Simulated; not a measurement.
**Carriers in ZnS (4H polytype, cell built by hand)**

Aim: where do the bands of ZnS (4H polytype, cell built by hand) have their extrema, how heavy are electrons and holes, and what Seebeck coefficient follows?

Calculated with an electronic-structure code; DFT r2SCAN, scalar-relativistic, plane waves, PAW; PAW set soft_1.

## 1. The starting structure

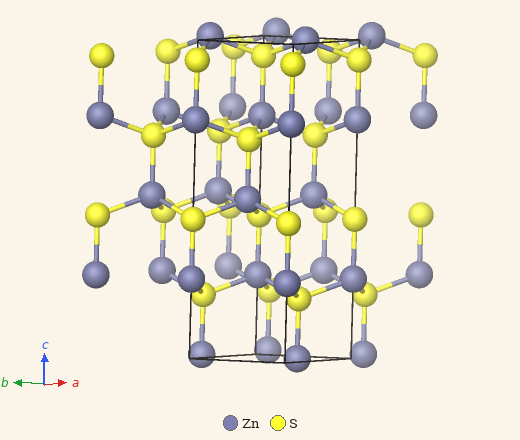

Start, viewed from a free direction; zinc blue, sulfur yellow. 2×2×1 cells are drawn. Some periodic images of atoms are drawn too.

## 2. A first look on a coarse mesh

A cheap first run: it tells metal from semiconductor and sets the mesh and the occupations of what follows.

File input.yaml:

```yaml
crystal:
  lattice:
    - [3.823, 0.0, 0.0]
    - [-1.9115, 3.310815, 0.0]
    - [0.0, 0.0, 12.485866]
  atoms:
    - { symbol: Zn, position: [0.666667, 0.333333, 0.0] }
    - { symbol: Zn, position: [0.0, 0.0, 0.25] }
    - { symbol: Zn, position: [0.333333, 0.666667, 0.5] }
    - { symbol: Zn, position: [0.0, 0.0, 0.75] }
    - { symbol: S, position: [0.666667, 0.333333, 0.1875] }
    - { symbol: S, position: [0.0, 0.0, 0.4375] }
    - { symbol: S, position: [0.333333, 0.666667, 0.6875] }
    - { symbol: S, position: [0.0, 0.0, 0.9375] }
kpoints:
  mp_grid: { grid: [6, 6, 2] }
hamiltonian:
  xc: r2scan
  pseudopotentials: { kind: paw, paw: { folder: soft_1 } }
scf:
  occupations: { method: gaussian, width: 0.1 }
output:
  forces: true
  stress: true
  eigenvalues: true
```

The run is started by

```
$ dft run input.yaml --threads 4 --pin off --max-ram 10240MiB --backend cpu --events-out ev --progress --plain --runs-dir out
```

Numbers of over 12 decimals in the logs are rounded to 6 here.

The program printed:

```text
Warning: the atoms were moved onto the symmetric positions of the space group found under crystal.symmetry.tolerance 1.0e-5 (fractional; no operation is sought that the atoms, as they stand in a round, miss by more than twice it, and no atom is moved by as much as it), and the run uses the moved positions. Before a round's move an operation carried an atom to 3.82e-6 Å from where it should land, the largest such dist [...]
Engine: dft, x86_64-unknown-linux-gnu
Pseudopotentials: kind: paw
Pseudopotential: Zn, paw, valence charge 12, recommended cutoff 500 eV (meta_gga), soft_1/Zn.paw
Pseudopotential: S, paw, valence charge 6, recommended cutoff 500 eV (meta_gga), soft_1/S.paw
Functional definition: r2SCAN
  parameter k0 = 0.174
  parameter k1 = 0.065
  parameter a1 = 4.9479
  exchange = r2scan_x(k0 = k0, k1 = k1, a1 = a1)
  correlation = r2scan_c
Crystal: 8 atoms, lattice volume = 158.037 Å³
Basis set: ecut = 500 eV, 3927 PW (Γ), exchange–correlation on 120×120×384 points (64 copies of the dense FFT grid, shifted against one another)
Bands: 44, of which v1, the nominal top of the filled ones, is band 36 counted from 1 (35 counted from 0)
Symmetry: 12 space group operations
Space group: P63mc (ITA 186), of the structure as read, at distance tolerance 5.4e-5 Å
k-points: 14 of 72
Non-local potential: Zn, projectors of the file, l = 0: 2, l = 1: 2, l = 2: 3, l = 3: 1
Non-local potential: S, projectors of the file, l = 0: 2, l = 1: 2, l = 2: 1
PAW form: soft (Blöchl's): semilocal exchange-correlation on the pseudo side does not see the compensation charge
PAW frozen core: Zn, regenerated for the run's functional (the file was generated under x = pbe(κ = 0.804, μ = 0.219515), c = pbe(β = 0.066725))
PAW frozen core: S, regenerated for the run's functional (the file was generated under x = pbe(κ = 0.804, μ = 0.219515), c = pbe(β = 0.066725))
PAW one-centre angular grid: Zn, 590 points (default); XC on 160 Gauss nodes
PAW one-centre angular grid: S, 302 points (default); XC on 160 Gauss nodes
Initial density: superposition of atomic densities (chi_scale 0.1, normalization cell, long waves kept (reshape's long-wave potential 0.00 eV rms))
Initial wavefunctions: pseudopotential atomic-orbital guess
Functional: x = r2scan, c = r2scan; τ floored in thin density (d = 2e-4 eV/Å³)
SCF iter   1: F=—  HF=-16934.001129 eV  |F-HF|=—  |Δ(HF+E_count)|=         —  Δρ=5.33e-2  dr2=2.36e0  dr2_τ=5.53e-2  ethr=3.10e-3  ⟨swp⟩=9.1  Hψ=3223  notcnv=0
preconditioner: auto → Resta (q_TF=auto, 2.393 Å⁻¹)  ε∞=5.6  [insulator: Δε(μ)=2.779 eV  Ē_g=11.747 eV  σ=0.100 eV  W_gap=1.00  n_scr=38 (ndim 8)  ℏωp=25.1 eV  f_vac=0.003  D(μ)=0.00/eV (n_scr^D=0)  ε∞_Penn≈5.6]
SCF iter   2: F=—  HF=-16933.769556 eV  |F-HF|=—  |Δ(HF+E_count)|=   2.32e-1  Δρ=1.81e-2  dr2=4.03e-1  dr2_τ=6.04e-3  ethr=3.10e-3  ⟨swp⟩=2.0  Hψ=1248  notcnv=0  defer=40
SCF iter   3: F=—  HF=-16933.790760 eV  |F-HF|=—  |Δ(HF+E_count)|=   2.12e-2  Δρ=1.28e-2  dr2=1.71e-1  dr2_τ=1.69e-3  ethr=5.60e-4  ⟨swp⟩=2.1  Hψ=1212  notcnv=0  defer=27
automatic band count: iteration 3 solves 43 bands in place of 44: the levels show a gap, and the empty bands left out lie too high to hold charge; the band table lists the bands solved (type scf.n_extra_bands for more)
SCF iter   4: F=—  HF=-16933.788434 eV  |F-HF|=—  |Δ(HF+E_count)|=   2.33e-3  Δρ=3.51e-3  dr2=1.23e-2  dr2_τ=1.40e-4  ethr=2.37e-4  ⟨swp⟩=2.0  Hψ=1114  notcnv=0  defer=13
automatic band count: iteration 4 solves 42 bands in place of 43: the levels show a gap, and the empty bands left out lie too high to hold charge; the band table lists the bands solved (type scf.n_extra_bands for more)
SCF iter   5: F=—  HF=-16933.791211 eV  |F-HF|=—  |Δ(HF+E_count)|=   2.78e-3  Δρ=8.69e-4  dr2=6.89e-4  dr2_τ=5.97e-5  ethr=1.71e-5  ⟨swp⟩=3.0  Hψ=1384  notcnv=0  defer=13
SCF iter   6: F=—  HF=-16933.791378 eV  |F-HF|=—  |Δ(HF+E_count)|=   1.68e-4  Δρ=3.74e-4  dr2=1.49e-4  dr2_τ=1.47e-6  ethr=9.57e-7  ⟨swp⟩=2.0  Hψ=955  notcnv=0  defer=5
automatic band count: iteration 6 solves 41 bands in place of 42: the levels show a gap, and the empty bands left out lie too high to hold charge; the band table lists the bands solved (type scf.n_extra_bands for more)
SCF iter   7: F=—  HF=-16933.791424 eV  |F-HF|=—  |Δ(HF+E_count)|=   4.51e-5  Δρ=1.23e-4  dr2=1.19e-5  dr2_τ=1.17e-7  ethr=2.07e-7  ⟨swp⟩=2.0  Hψ=920  notcnv=0  defer=5
SCF iter   8: F=—  HF=-16933.791335 eV  |F-HF|=—  |Δ(HF+E_count)|=   8.83e-5  Δρ=8.30e-5  dr2=5.08e-6  dr2_τ=5.11e-8  ethr=1.65e-8  ⟨swp⟩=2.0  Hψ=1013  notcnv=0  defer=5
SCF iter   9: F=—  HF=-16933.791334 eV  |F-HF|=—  |Δ(HF+E_count)|=   9.29e-7  Δρ=1.20e-5  dr2=1.62e-7  dr2_τ=2.90e-9  ethr=7.06e-9  ⟨swp⟩=2.0  Hψ=983  notcnv=0  defer=5
SCF iter  10: F=-16933.791334 eV  HF=-16933.791334 eV  |F-HF|=1.17e-9  |Δ(HF+E_count)|=   7.40e-8  Δρ=2.92e-6  dr2=1.44e-8  dr2_τ=1.06e-9  ethr=1.39e-10  ⟨swp⟩=9.5  Hψ=2925  notcnv=0
SCF 1 converged in 10 iterations: F = -16933.791334 eV  dr2 = 1.44e-8
  greatest PAW one-centre occupation: 0.983 electrons in one spin orbital (limit 2), on the Zn atom at site 2 (counted from 0), in its partial waves of l = 2
SCF converged after 10 iterations
Free energy (F): -16933.791334 eV
Harris-Foulkes:  -16933.791334 eV  (|F-HF|=1.17e-9)
Internal energy: -16933.791334 eV  (E = F + TS)
E sigma→0 (E₀):  -16933.791334 eV
Fermi energy:    6.831466 eV
--- Per-component energies (eV) ---
  E_band       = -12.569513
  E_kinetic    = 1006.186711
  E_local      = -9108.341530  (includes V_loc(G=0)·N_el)
  E_nonlocal   = 3443.516530
  E_hartree    = 3483.011698
  E_xc         = -615.158043
  E_vxc        = -560.998820  (∫ρ·V_xc dr)
  E_paw        = -10133.716025  (= ΣΔE_a)
  E_vpaw       = -1786.170770  (= ΣTr[D̂ρ^β])
  E_aug_tail   = 0.000281  (compensation charges beyond the density's cutoff)
  E_vtau       = 27.217678  (kinetic-family band-sum trace: ∫τ·v_τ [+ j·A + Jᵃ·Aᵃ] dr)
  E_ewald      = -5008.121423
  E_core_change = -1.169534  (= ΣΔE_core)
  E_smearing   = -0.000000  (= −TS)
  E_closure    = -0.000000  (closes the sum)
  Σ components = -16933.791334   (vs F -16933.791334, Δ=0.00e0)
--- Forces (eV/Å), atoms counted from 1 ---
  atom   1  Zn     0.00000000     0.00000000    -0.00769895
  atom   2  Zn     0.00000000    -0.00000000     0.00489329
  atom   3  Zn     0.00000000    -0.00000000    -0.00769895
  atom   4  Zn     0.00000000     0.00000000     0.00489329
  atom   5  S     -0.00000000     0.00000000     0.02990848
  atom   6  S     -0.00000000     0.00000000    -0.02710305
  atom   7  S     -0.00000000    -0.00000000     0.02990848
  atom   8  S      0.00000000    -0.00000000    -0.02710305
  max |Σ_I F_I| component: 4.62e-7 eV/Å
--- Stress (GPa, compression-positive) ---
       -0.710979       0.000000       0.000000
        0.000000      -0.710979      -0.000000
        0.000000      -0.000000      -0.490798
  P = ⅓ Tr σ = -0.6376 GPa (-6.376 kbar)
--- Band table (eV; the first three rows and the last of 14) ---
  k-point 0: bands = [... 32 lower, 5.0101, 5.4487, 5.4797, 5.4797, 8.1807, 9.1543, 9.3792, 9.6344, ... 1 higher]
  k-point 1: bands = [... 32 lower, 5.3321, 5.3321, 5.3321, 5.3321, 8.9976, 8.9976, 9.2898, 9.2898, ... 1 higher]
  k-point 2: bands = [... 32 lower, 4.6700, 4.6806, 5.2084, 5.2547, 9.2813, 10.0894, 10.2467, 10.5996, ... 1 higher]
  k-point 13: bands = [... 32 lower, 3.6458, 3.6458, 3.8399, 3.8399, 10.2423, 10.2423, 11.1980, 11.1980, ... 1 higher]
```

Wall time 32 s (4 threads of Intel Xeon at 2.50GHz (Skylake/Cascade Lake), shared host); peak memory 0.77 GiB.

Numbers from this step:

| Item | Value |
| --- | --- |
| free energy | -16933.7913 eV |
| pressure | -0.6376 GPa |
| energy per atom | -2116.7239 eV |
| volume per atom | 19.75 Å³/atom |
| VBM k | 0, 0, 0 |
| CBM k | 0, 0, 0 |
| gap on the ground-state mesh | 2.701 eV |
| direct gap on the ground-state mesh | 2.701 eV |

The cell starts near rest (-0.6 GPa), and the mesh shows a gap of 2.70 eV.

## 3. Relaxing the structure

Band edges move by tens of meV for each per cent of volume, so cell and ions are relaxed before anything is read from the bands.

Changes to input.yaml since step 2:

```diff
@@ -20,3 +20,3 @@
 scf:
-  occupations: { method: gaussian, width: 0.1 }
+  occupations: { method: gaussian, width: 0.02 }
 output:
@@ -25 +25,10 @@
   eigenvalues: true
+  write_density: true
+  write_potential: true
+  elf: true
+  volumetric_format: npy
+relax:
+  adjacent_minimum: "off"
+  f_tol: 0.005
+  max_steps: 80
+  cell: { stress_tol: 0.05 }
```

The program printed:

```text
[...]
Crystal: 8 atoms, lattice volume = 158.037 Å³
Basis set: ecut = 500 eV, 3927 PW (Γ), exchange–correlation on 120×120×384 points (64 copies of the dense FFT grid, shifted against one another)
Bands: 44, of which v1, the nominal top of the filled ones, is band 36 counted from 1 (35 counted from 0)
Symmetry: 12 space group operations
[...]
k-points: 14 of 72
[...]
SCF iter   1: F=—  HF=-16934.002091 eV  |F-HF|=—  |Δ(HF+E_count)|=         —  Δρ=5.33e-2  dr2=2.36e0  dr2_τ=5.53e-2  ethr=3.10e-3  ⟨swp⟩=9.9  Hψ=3178  notcnv=0
[...]
SCF iter  10: F=-16933.791334 eV  HF=-16933.791334 eV  |F-HF|=2.30e-9  |Δ(HF+E_count)|=   6.86e-8  Δρ=2.56e-6  dr2=1.09e-8  dr2_τ=6.29e-10  ethr=1.39e-10  ⟨swp⟩=16.9  Hψ=5167  notcnv=0
SCF 1 converged in 10 iterations: F = -16933.791334 eV  dr2 = 1.09e-8
[...]
relax step   1: F+E_penalty+E_count = -16933.79133435 eV  Δ(F+E_penalty+E_count) = +0.000e0 eV  max|allowed force component| = 2.991e-2 eV/Å  Δτ_max = 0.0000 Å  P = -0.638 GPa  Ω = 158.037 Å³  (10 SCF iters, dr2 threshold 1.00e-7 eV, accepted)
Crystal: 8 atoms, lattice volume = 157.218 Å³
Basis set: ecut = 500 eV, 3915 PW (Γ), exchange–correlation on 120×120×384 points (64 copies of the dense FFT grid, shifted against one another)
[...]
iter 1 solved again at ethr=2.17e-7 eV; its pass at ethr=3.10e-3 eV (dr2=1.56e-4 eV) is discarded
[...]
SCF iter   5: F=-16933.794122 eV  HF=-16933.794122 eV  |F-HF|=6.14e-8  |Δ(HF+E_count)|=   2.14e-6  Δρ=2.41e-5  dr2=7.69e-7  dr2_τ=2.45e-8  ethr=1.11e-9  ⟨swp⟩=8.9  Hψ=5353  notcnv=0
SCF 2 converged in 5 iterations: F = -16933.794122 eV  dr2 = 7.69e-7
[...]
relax step   2: F+E_penalty+E_count = -16933.79412184 eV  Δ(F+E_penalty+E_count) = -2.787e-3 eV  max|allowed force component| = 9.535e-3 eV/Å  Δτ_max = 0.0027 Å  P = -0.244 GPa  Ω = 157.218 Å³  energy of the carried Pulay correction = +2.710e-4 eV  (5 SCF iters, dr2 threshold 8.00e-7 eV, accepted)
Crystal: 8 atoms, lattice volume = 156.715 Å³
Basis set: ecut = 500 eV, 3903 PW (Γ), exchange–correlation on 120×120×384 points (64 copies of the dense FFT grid, shifted against one another)
[...]
SCF iter   6: F=-16933.794678 eV  HF=-16933.794678 eV  |F-HF|=3.15e-9  |Δ(HF+E_count)|=   6.23e-9  Δρ=4.20e-6  dr2=1.73e-8  dr2_τ=1.34e-10  ethr=2.25e-10  ⟨swp⟩=10.4  Hψ=4822  notcnv=0
SCF 3 converged in 6 iterations: F = -16933.794678 eV  dr2 = 1.73e-8
relax step   3: F+E_penalty+E_count = -16933.79467752 eV  Δ(F+E_penalty+E_count) = -5.557e-4 eV  max|allowed force component| = 1.722e-3 eV/Å  Δτ_max = 0.0006 Å  P = +0.005 GPa  Ω = 156.715 Å³  energy of the carried Pulay correction = +4.381e-4 eV  (6 SCF iters, dr2 threshold 1.62e-7 eV, accepted)
[...]
SCF iter   5: F=-16933.794243 eV  HF=-16933.794243 eV  |F-HF|=6.55e-11  |Δ(HF+E_count)|=   2.61e-9  Δρ=2.43e-7  dr2=7.15e-11  dr2_τ=8.72e-12  ethr=1.00e-12  ⟨swp⟩=6.8  Hψ=4105  notcnv=0
SCF 4 converged in 5 iterations: F = -16933.794243 eV  dr2 = 7.15e-11
relax step   4: F+E_penalty+E_count = -16933.79424256 eV  Δ(F+E_penalty+E_count) = +4.350e-4 eV  max|allowed force component| = 1.703e-3 eV/Å  Δτ_max = 0.0000 Å  P = +0.003 GPa  Ω = 156.715 Å³  stress off target by 9.95e-3 GPa  SCF on the basis re-selected at this cell (its energy is not comparable with the rows above)  (5 SCF iters)
basis re-selected at this cell: Δ(F+E_penalty+E_count) = +4.350e-4 eV, ΔP = -0.003 GPa vs the last step (what re-selecting the basis moved, of the pressure what is left beyond the Pulay correction that the steps carried, after the strain that the cell walked since its last selection, with what the two solves' SCF thresholds leave and, on support functions, any second-order correction that the steps lacked; it is no m [...]
SCF converged after 5 iterations
Free energy (F): -16933.794243 eV
[...]
Internal energy: -16933.794243 eV  (E = F + TS)
E sigma→0 (E₀):  -16933.794243 eV
Fermi energy:    6.960860 eV
[...]
--- Forces (eV/Å), atoms counted from 1 ---
  atom   1  Zn     0.00000000     0.00000000    -0.00170274
  atom   2  Zn    -0.00000000    -0.00000000    -0.00037047
  atom   3  Zn     0.00000000    -0.00000000    -0.00170274
  atom   4  Zn     0.00000000     0.00000000    -0.00037047
  atom   5  S     -0.00000000     0.00000000     0.00139527
  atom   6  S      0.00000000     0.00000000     0.00067828
  atom   7  S     -0.00000000    -0.00000000     0.00139527
  atom   8  S      0.00000000    -0.00000000     0.00067828
  max |Σ_I F_I| component: 6.79e-7 eV/Å
--- Stress (GPa, compression-positive) ---
       -0.001165       0.000000       0.000000
        0.000000      -0.001165      -0.000000
        0.000000      -0.000000       0.009952
  P = ⅓ Tr σ = 0.0025 GPa (0.025 kbar)
--- Band table (eV; the first three rows and the last of 14) ---
  k-point 0: bands = [... 32 lower, 5.1159, 5.5507, 5.5932, 5.5932, 8.3284, 9.2989, 9.5256, 9.7815, ... 4 higher]
  k-point 1: bands = [... 32 lower, 5.4441, 5.4441, 5.4441, 5.4441, 9.1479, 9.1479, 9.4351, 9.4351, ... 4 higher]
  k-point 2: bands = [... 32 lower, 4.7765, 4.7816, 5.3082, 5.3645, 9.4248, 10.2328, 10.3945, 10.7529, ... 4 higher]
  k-point 13: bands = [... 32 lower, 3.7250, 3.7250, 3.9221, 3.9221, 10.3282, 10.3282, 11.3297, 11.3297, ... 4 higher]
--- Relaxed structure (3 steps of the walk, 3 accepted, 1 SCFs on fresh bases) ---
  F+E_penalty+E_count = -16933.79424256 eV   max|allowed force component| = 1.703e-3 eV/Å   (the final SCF, on the basis selected at the relaxed cell)
  cell:  # Å, volume = 156.7150 Å³
    - [3.809574, 0, 0]
    - [-1.904787, 3.299187, -2.985309383572117e-19]
    - [0, -1.125830717325613e-18, 12.468873]
  atoms:
    - { symbol: Zn, position: [0.666667, 0.333333, 8.107323045357785e-5] }
    - { symbol: Zn, position: [0, 0, 0.250114] }
    - { symbol: Zn, position: [0.333333, 0.666667, 0.500081] }
    - { symbol: Zn, position: [0, 0, 0.750114] }
    - { symbol: S, position: [0.666667, 0.333333, 0.187572] }
    - { symbol: S, position: [0, 0, 0.437233] }
    - { symbol: S, position: [0.333333, 0.666667, 0.687572] }
    - { symbol: S, position: [0, 0, 0.937233] }
```

It took 1.7 min on 4 threads; peak memory 0.83 GiB; 3 min of CPU time.

The steps of the relaxation:

```
step  energy less that of the first step (eV)  largest force component (eV/Å)  pressure (GPa)  volume (Å³)
   1                                   0.0000                          0.0299           -0.64       158.04
   2                                  -0.0028                          0.0095           -0.24       157.22
   3                                  -0.0033                          0.0017            0.01       156.71
  4*                                  -0.0029                          0.0017            0.00       156.71
```

Relaxation steps marked * repeat the geometry before them on a plane-wave basis chosen anew for their cell, so energy and pressure can jump there.

Forces are held to the 12 operations that the run works with; a distortion that breaks them can't arise in this run.

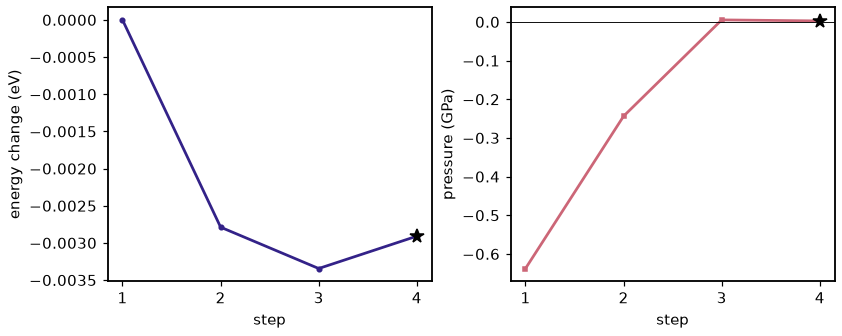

Energy and pressure along the relaxation. Stars mark steps on a basis chosen anew.

| conventional cell, symmetrised | before | after | change |
| --- | --- | --- | --- |
| a (Å) | 3.823 | 3.810 | -0.4 % |
| b (Å) | 3.823 | 3.810 | -0.4 % |
| c (Å) | 12.486 | 12.469 | -0.1 % |
| volume (Å³/atom) | 19.75 | 19.59 | -0.8 % |

This step gave:

| Quantity | Value |
| --- | --- |
| free energy | -16933.7942 eV |
| pressure | 0.002541 GPa |
| energy per atom | -2116.7243 eV |
| volume per atom | 19.59 Å³/atom |
| gap on the ground-state mesh | 2.735 eV |
| direct gap on the ground-state mesh | 2.735 eV |

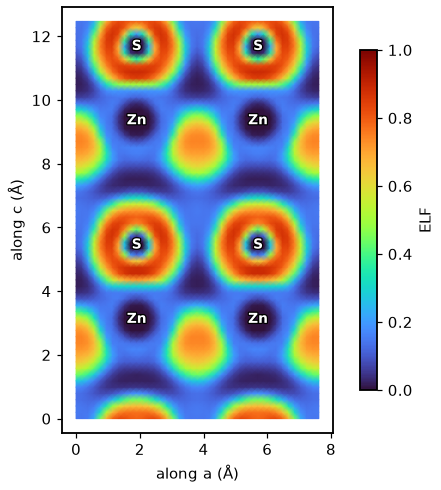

ELF in the ac plane at fractional y = 0.000, with atoms of Zn and S within 0.2 Å of it. It is the smooth field of the valence electrons, not physical close to the nuclei. The map starts off the cell's origin, so that atoms lie inside it.

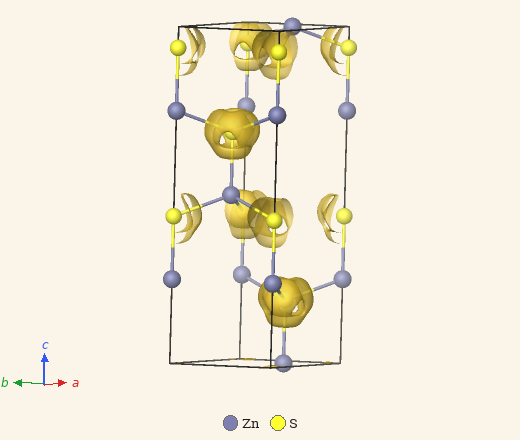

Surface of ELF = 0.82.

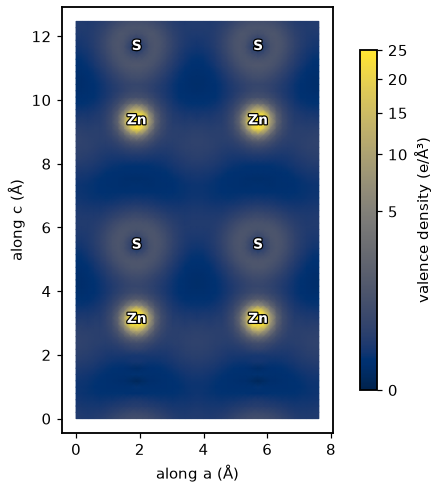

Valence density in the ac plane at fractional y = 0.000, with atoms of Zn and S within 0.2 Å of it. It is the smooth field of the valence electrons, not physical close to the nuclei. The map starts off the cell's origin, so that atoms lie inside it. The colour scale is stretched toward low values.

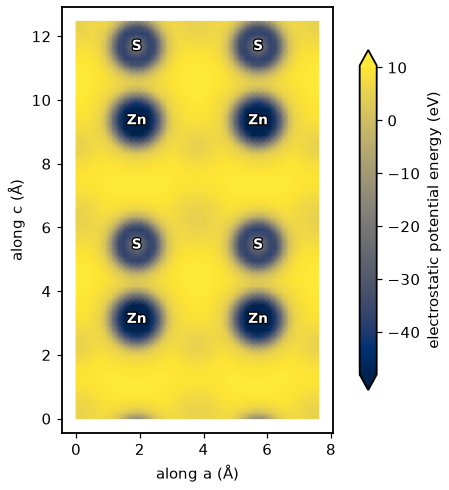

Electrostatic potential energy in the ac plane at fractional y = 0.000, with atoms of Zn and S within 0.2 Å of it. With pseudopotentials it is smooth inside the atoms' cores, unlike the true potential. The map starts off the cell's origin, so that atoms lie inside it.

[end of part 1 of 3]

[Launcher and loader lines and one remark on files are left out of these logs.]

[Logs are printed without paths, hosts, clocks, repeated set-up lines and the standing remarks that a program may print on its own settings, such as how far it seeks lower states.]

[Hosts, paths, dates, database ids (printed as entryN), source tags and the programs' standing remarks are cut or masked in the printed files.]
